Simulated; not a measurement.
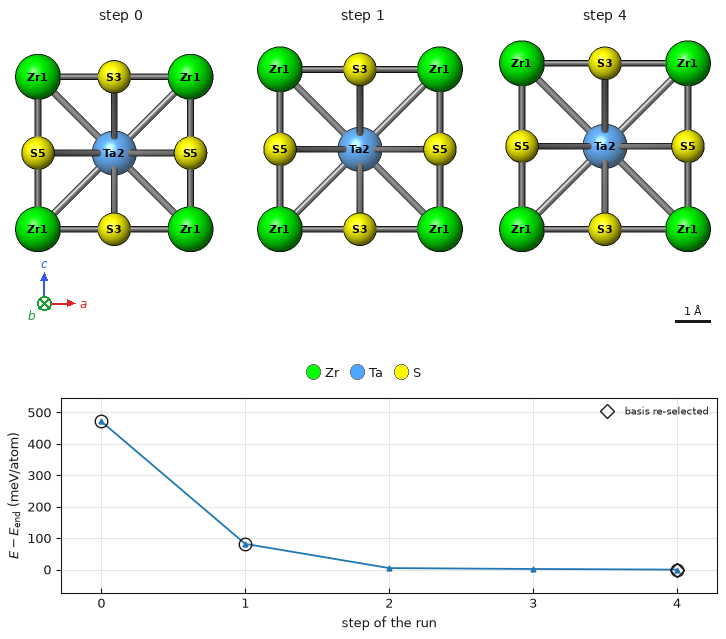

Frames of a relaxation of solid ZrTaS3 (a generated structure, set up in Pm-3m) (coarse preliminary run), marked on the history of the run. The picture is a ball-and-stick view of the cell of the calculation, seen along the b axis.

Computed with DFT PBE, scalar-relativistic, plane waves, PAW.

The input:
```yaml
crystal:
  lattice:
    - [4.48125023, 0.0, 0.0]
    - [0.0, 4.48125023, 0.0]
    - [0.0, 0.0, 4.48125023]
  atoms:
    - { symbol: Zr, position: [0.0, 0.0, 0.0] }
    - { symbol: Ta, position: [0.5, 0.5, 0.5], spin: 1.0 }
    - { symbol: S, position: [0.5, 0.0, 0.0] }
    - { symbol: S, position: [0.0, 0.5, 0.0] }
    - { symbol: S, position: [0.0, 0.0, 0.5] }
basis:
  ecutwfc: 420
kpoints:
  mp_grid: { grid: [4, 4, 4] }
hamiltonian:
  xc: pbe
scf:
  occupations: { method: gaussian, width: 0.1 }
  lower_state_search: "off"
output:
  forces: true
  stress: true
  eigenvalues: true
  populations: true
magnetization:
  spin_polarized: true
relax:
  adjacent_minimum: "off"
  f_tol: 0.04
  max_steps: 70
  cell: { stress_tol: 0.4 }
```

Run as
```bash
dft run input.yaml --threads 1 --pin off --max-ram 2560MiB --backend cpu --events-out ev --progress --plain --runs-dir out
```

Q: What happens along the run?

A: After 3 accepted moves (4 points after the start) the energy has fallen by 471 meV per atom. All forces vanish by symmetry, so only the cell relaxes. Pressure: 30.97 GPa at the start and 0.34 GPa at the end. The SCF was repeated once at an unchanged geometry on a basis and grid sized afresh for the cell, which shifted the energy by 2.0 meV per atom at most. No atom moves by more than 0.005 Å relative to the cell. The drawn cell changes as follows: a = b = c 4.481 → 4.877 Å (+8.8 %); the volume changes by +28.9 %. Near-neighbour distances that change, for instance: Ta2–S3 3.169 → 3.449 Å, Zr1–S3 2.241 → 2.439 Å. The space group stays Pm-3m (No. 221). Energy changes below include the shifts from bases selected anew. From step 0 to 1: volume +15.3 %, energy −390 meV per atom. From step 1 to 4: volume +11.8 %, energy −81.9 meV per atom.

Time and hardware: the PBE cell relaxation behind this (5 atoms in its input) took 13 s (wall time) on one thread of Intel Xeon Platinum 8488C (Sapphire Rapids), with a peak memory of 0.49 GiB. The host was shared, so the time is rough. The program was a development build.
